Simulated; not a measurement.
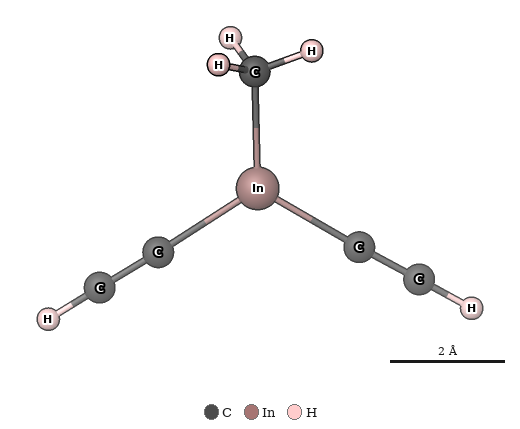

**Figure 1.** The input geometry (ball-and-stick view, seen at a tilt). Sticks mark near contacts.

# Run report: C$_{5}$H$_{5}$In, single-point calculation

System: C$_{5}$H$_{5}$In, SMILES C#[C][In]([CH3])[C]#C.
Method: RKS RPBE-d4/STO-3G.

The geometry comes from this level: PBE0-D4/def2-TZVP.

Input file
```yaml
crystal:
  periodic: [true, true, true]
  atoms:
    - {symbol: C, position_ang: [2.774629, -0.418036, -1.666768]}
    - {symbol: C, position_ang: [1.743559, -0.261028, -1.054084]}
    - {symbol: In, position_ang: [-0.009037, -0.001840, 0.058730]}
    - {symbol: C, position_ang: [-0.053935, -0.262713, 2.173870]}
    - {symbol: C, position_ang: [-1.701407, 0.523192, -1.052280]}
    - {symbol: C, position_ang: [-2.700277, 0.827377, -1.662859]}
    - {symbol: H, position_ang: [3.678922, -0.554401, -2.215465]}
    - {symbol: H, position_ang: [0.108151, -1.315505, 2.411947]}
    - {symbol: H, position_ang: [-1.012994, 0.052473, 2.582071]}
    - {symbol: H, position_ang: [0.748103, 0.315146, 2.634672]}
    - {symbol: H, position_ang: [-3.575704, 1.095344, -2.209834]}
basis:
  gaussian: {orbitals: STO-3G}
hamiltonian: {xc: {name: RPBE}, dispersion: d4}
output: {forces: true}
```

Command:
```bash
dft run in.yaml --threads 4 --pin off --events-out ev --progress --plain --max-ram 10444MiB
```

The program's output
```
Error: YAML parse error: error: line 2 column 3: crystal: missing field `lattice` (a structure is typed as `lattice` and `atoms`, a molecule's as `atoms` in Å alone, or read from a run's directory, `checkpoint`)
 --> <input>:2:3
  |
1 | crystal:
2 |   periodic: [true, true, true]
  |   ^ crystal: missing field `lattice` (a structure is typed as `lattice` and `atoms`, a molecule's as `atoms` in Å alone, or read from a run's directory, `checkpoint`)
3 |   atoms:
4 |     - {symbol: C, position_ang: [2.774629, -0.418036, -1.666768]}
  |
```

Outcome

```csv
quantity,value
outcome,refused by the program
hardware,"4 threads of AMD EPYC, 23 GiB of memory available, shared host"
```

This input holds a deliberate fault: periodic. The program refused the input: “YAML parse error: error: line 2 column 3: crystal: missing field `lattice` (a structure is typed as `lattice` and `atoms`, a molecule's as `atoms` in Å alone, or read from a run's directory, `checkpoint`) --> <input>:2:3 | 1 | crystal: 2 | periodic: [true, true, true] | ^ crystal: missing field `lattice` (a structure …”

The run behind this (11 atoms in its input) lasted 0.05 s of wall time on 4 threads of AMD EPYC 7B13. The machine was shared with other jobs. The program was a development build.
